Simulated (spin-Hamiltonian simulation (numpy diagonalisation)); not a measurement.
# VO²⁺: resonance fields against angle

Each point is a computed resonance of the vanadyl ion VO²⁺ at 9.4 GHz for one direction of the field in the zy plane. Spin S = 1/2; g⊥ = 1.9739 and g∥ = 1.9339; A⊥(⁵¹V) = −169 MHz and A∥(⁵¹V) = −543 MHz.

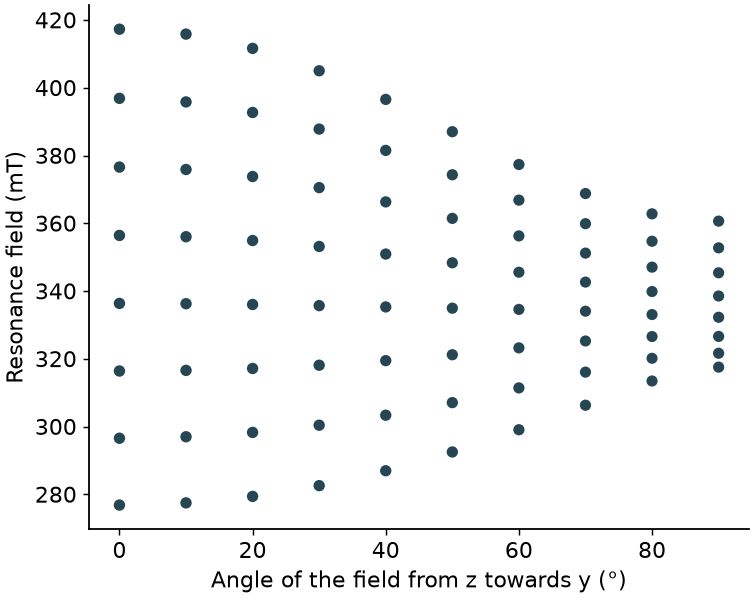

The ⁵¹V nucleus, with spin 7/2, splits the resonance into eight. With the field along z the lines run from 276.9 to 417.3 mT, so |A| = g μ_B ΔB/h = 543 MHz for a mean step of 20.06 mT. With the field along y the lines run from 317.6 to 360.7 mT, so |A| = g μ_B ΔB/h = 170 MHz for a mean step of 6.16 mT.
